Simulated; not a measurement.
**Ga$_{2}$As: single-point calculation**

- system: Ga$_{2}$As (I4/mmm, 3 atoms in the cell)
- method: DFT, PBE, plane waves, PAW, no spin polarisation

The structure was made by a generator, so it may or may not be a known phase. Figures and captions count atoms from 1; the log counts them from 0 in places.

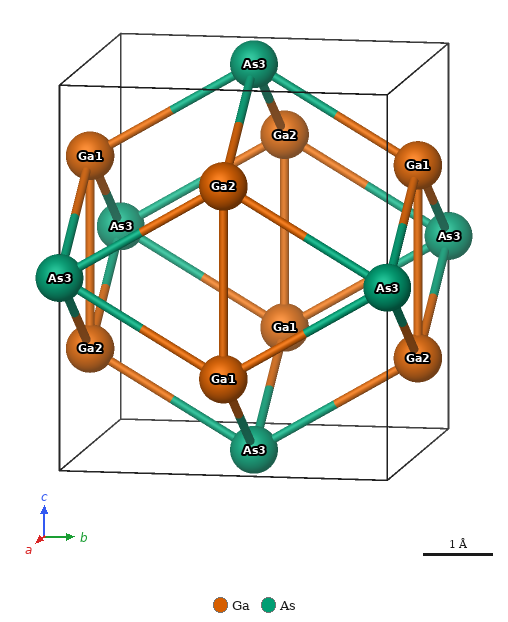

**Figure 1.** The input geometry (ball-and-stick view of the cell 2 times as large as that of the calculation, set on its symmetry axes, seen slightly off an axis; atoms are numbered from 1 in the order of the input). Near neighbours in the crystal (not all of them lie inside the picture): Ga has 4 As at 2.83 Å and 2 Ga at 2.86 Å; As has 8 Ga at 2.83 Å.

Input file
```yaml
crystal:
  lattice:
    - [-2.4424691936, 2.4424691936, 2.8596417043]
    - [2.4424691936, -2.4424691936, 2.8596417043]
    - [2.4424691936, 2.4424691936, -2.8596417043]
  atoms:
    - { symbol: Ga, position: [0.75, 0.25, 0.5] }
    - { symbol: Ga, position: [0.25, 0.75, 0.5] }
    - { symbol: As, position: [0.5, 0.5, 0.0] }
basis:
  ecutwfc: 420
kpoints:
  mp_grid: { grid: [18, 18, 18] }
hamiltonian:
  xc: pbe
scf:
  occupations: { method: fermi_dirac, width: 0.025 }
output:
  forces: true
  eigenvalues: true
  stress: true
```

Hardware: 1 thread of AMD EPYC (Zen 5), 64 GiB of memory available, shared host.

Command:
```bash
dft run input.yaml --threads 1 --pin off --max-ram 2560MiB --backend cpu --events-out ev --progress --plain --runs-dir out
```

What the program printed
```
Engine: dft, x86_64-unknown-linux-gnu
Pseudopotentials: kind: paw
Pseudopotential: Ga, paw, valence charge 13, recommended cutoff 420 eV (normal), Ga.paw
Pseudopotential: As, paw, valence charge 15, recommended cutoff 420 eV (normal), As.paw
Functional definition: PBE
  parameter kappa = 0.804
  parameter beta = 0.06672455060314922
  exchange = pbe_x(kappa = kappa, mu = beta*pi^2/3)
  correlation = pbe_c(beta = beta)
Crystal: 3 atoms, lattice volume = 68.239 Å³
Basis set: ecut = 420 eV, 1349 PW (Γ), exchange–correlation on 60×60×60 points (8 copies of the dense FFT grid, shifted against one another)
Bands: 25, of which v1, the nominal top of the filled ones, is band 21 counted from 1 (20 counted from 0)
Symmetry: 16 space group operations
Space group: I4/mmm (ITA 139), of the structure as read, at distance tolerance 4.1e-5 Å
k-points: 480 of 5832
Non-local potential: Ga, projectors of the file, l = 0: 2, l = 1: 2, l = 2: 3, l = 3: 1
Non-local potential: As, projectors of the file, l = 0: 2, l = 1: 2, l = 2: 3, l = 3: 1
PAW form: soft (Blöchl's): semilocal exchange-correlation on the pseudo side does not see the compensation charge
PAW one-centre angular grid: Ga, 590 points (default); XC on 64 Gauss nodes
PAW one-centre angular grid: As, 590 points (default); XC on 64 Gauss nodes
Initial density: superposition of atomic densities (neutral atoms: chi_scale 0, normalization atom), corrected by the library's trained network
Initial wavefunctions: pseudopotential atomic-orbital guess
Functional: x = pbe(κ = 0.804, μ = 0.2195149727645171), c = pbe(β = 0.06672455060314922)
SCF iter   1: F=—  HF=-12421.969049 eV  |F-HF|=—  |Δ(HF+E_count)|=         —  Δρ=2.50e-3  dr2=7.73e-3  ethr=1.77e-3  ⟨swp⟩=6.0  Hψ=47624  notcnv=0
preconditioner: auto → LDOS  [metal: Δε(μ)=0.003 eV  Ē_g=14.413 eV  σ=0.025 eV  W_gap=0.03  n_scr=14 (ndim 8)  ℏωp=25.0 eV  f_vac=0.054  D(μ)=1.27/eV (n_scr^D=12)  β→1.0]
SCF iter   2: F=—  HF=-12421.966289 eV  |F-HF|=—  |Δ(HF+E_count)|=   2.76e-3  Δρ=3.62e-4  dr2=7.24e-5  ethr=1.89e-5  ⟨swp⟩=2.0  Hψ=19987  notcnv=0  defer=70
SCF iter   3: F=—  HF=-12421.966322 eV  |F-HF|=—  |Δ(HF+E_count)|=   3.32e-5  Δρ=2.75e-4  dr2=3.91e-5  ethr=1.77e-7  ⟨swp⟩=2.0  Hψ=21840  notcnv=0  defer=70
SCF iter   4: F=—  HF=-12421.966257 eV  |F-HF|=—  |Δ(HF+E_count)|=   6.54e-5  Δρ=5.34e-5  dr2=1.63e-6  ethr=9.53e-8  ⟨swp⟩=2.0  Hψ=21801  notcnv=0  defer=70
SCF iter   5: F=—  HF=-12421.966251 eV  |F-HF|=—  |Δ(HF+E_count)|=   5.61e-6  Δρ=2.94e-5  dr2=3.88e-7  ethr=3.99e-9  ⟨swp⟩=2.0  Hψ=19427  notcnv=0  defer=70
SCF iter   6: F=-12421.966251 eV  HF=-12421.966251 eV  |F-HF|=1.36e-8  |Δ(HF+E_count)|=   2.16e-7  Δρ=6.22e-6  dr2=1.82e-8  ethr=2.44e-10  ⟨swp⟩=5.3  Hψ=52878  notcnv=0
SCF 1 converged in 6 iterations: F = -12421.966251 eV  dr2 = 1.82e-8
  greatest PAW one-centre occupation: 0.999 electrons in one spin orbital (limit 2), on the As atom at site 2 (counted from 0), in its partial waves of l = 2
```

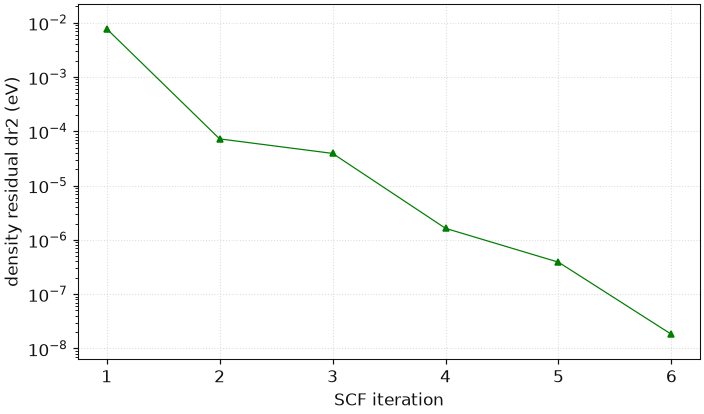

**Figure 2.** Convergence of the self-consistent field: density residual dr2 against the SCF iteration. The residual falls at every step.

```
SCF converged after 6 iterations
Free energy (F): -12421.966251 eV
Harris-Foulkes:  -12421.966251 eV  (|F-HF|=1.36e-8)
Internal energy: -12421.963552 eV  (E = F + TS)
E sigma→0 (E₀):  -12421.964901 eV
Entropy (-TS):   -0.002699 eV (-0.900 meV/atom)
Fermi energy:    8.255879 eV
--- Per-component energies (eV) ---
  E_band       = -373.447298
  E_kinetic    = 330.285990
  E_local      = -5765.941515  (includes V_loc(G=0)·N_el)
  E_nonlocal   = 172.907130
  E_hartree    = 2830.029206
  E_xc         = -217.404357
  E_vxc        = -194.498861  (∫ρ·V_xc dr)
  E_paw        = -5804.405350  (= ΣΔE_a)
  E_vpaw       = -576.254453  (= ΣTr[D̂ρ^β])
  E_aug_tail   = -0.000202  (compensation charges beyond the density's cutoff)
  E_ewald      = -3967.434453
  E_smearing   = -0.002699  (= −TS)
  E_closure    = 0.000000  (closes the sum)
  Σ components = -12421.966251   (vs F -12421.966251, Δ=0.00e0)
--- Forces (eV/Å), atoms counted from 1 ---
  atom   1  Ga    -0.00000000     0.00000000     0.00000000
  atom   2  Ga    -0.00000000     0.00000000     0.00000000
  atom   3  As    -0.00000000    -0.00000000    -0.00000000
  max |Σ_I F_I| component: 2.08e-17 eV/Å
--- Stress (GPa, compression-positive) ---
        0.028311      -0.000000       0.000000
       -0.000000       0.028311       0.000000
       -0.000000      -0.000000      -0.120732
  P = ⅓ Tr σ = -0.0214 GPa (-0.214 kbar)
--- Band table (eV; the first three rows and the last of 480) ---
  k-point 0: bands = ["-27.5556", "-27.5522", "-27.5165", "-27.5165", "-27.5004", "-6.8026", "-6.7238", "-6.7238", "-6.6944", "-6.6694", "-6.6180", "-6.5666", "-6.5536", "-6.5536", "-6.4608", "-4.1960", "4.2215", "6.3887", "6.3887", "6.9653", "7.1925", "7.7022", "9.2109", "9.2109", "12.6504"]
  k-point 1: bands = ["-27.5556", "-27.5522", "-27.5165", "-27.5165", "-27.5004", "-6.8022", "-6.7255", "-6.7223", "-6.6928", "-6.6681", "-6.6190", "-6.5682", "-6.5541", "-6.5535", "-6.4615", "-4.1653", "4.0126", "6.2463", "6.5879", "6.8097", "7.0302", "7.8649", "9.4331", "9.4434", "12.1481"]
  k-point 2: bands = ["-27.5556", "-27.5522", "-27.5165", "-27.5165", "-27.5004", "-6.8009", "-6.7300", "-6.7180", "-6.6882", "-6.6645", "-6.6218", "-6.5731", "-6.5558", "-6.5534", "-6.4636", "-4.0744", "3.5299", "5.9415", "6.4664", "6.6756", "7.0345", "8.2332", "9.9664", "10.0161", "11.4019"]
  k-point 479: bands = ["-27.5558", "-27.5519", "-27.5161", "-27.5161", "-27.5005", "-6.7756", "-6.7553", "-6.6810", "-6.6810", "-6.6696", "-6.6037", "-6.5775", "-6.5690", "-6.5690", "-6.5239", "-2.3709", "1.9408", "2.7734", "3.9133", "3.9133", "6.7367", "11.9701", "13.8732", "13.8732", "14.0828"]
```

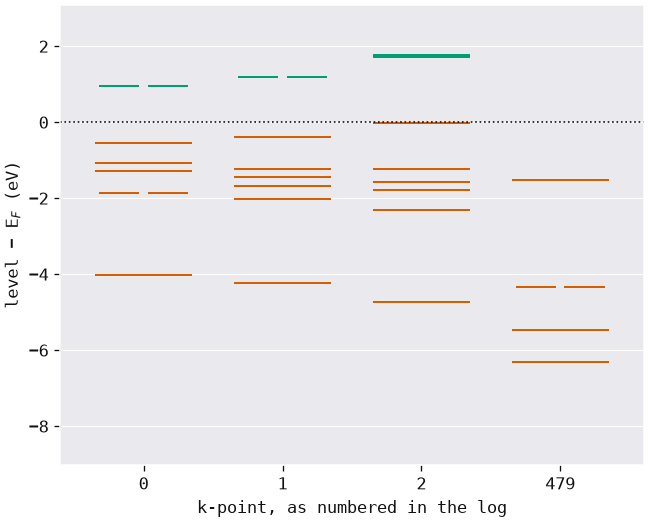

**Figure 3.** Kohn–Sham levels near the Fermi level (dotted) at the few k-points that the log prints; levels within 0.02 eV of each other stand side by side. The system is metallic on the full mesh.

Results in brief

- outcome: converged
- space group (tolerance 0.01 Å): I4/mmm (139)
- electrons treated: 41
- free energy: −12421.9663 eV
- Fermi energy: 8.256 eV
- gap on the k-point mesh: none (metallic)
- pressure: −0.02 GPa
- largest force (length of the vector): under 0.001 eV/Å
- wall time: 12 s
- peak memory: 0.86 GiB

Remarks

Settings chosen away from the usual ones: scf.occupations.method set to fermi_dirac (from gaussian); scf.occupations.width set to 0.025 (from 0.1); kpoints.mp_grid.grid set to [18, 18, 18] (from [14, 14, 14]).
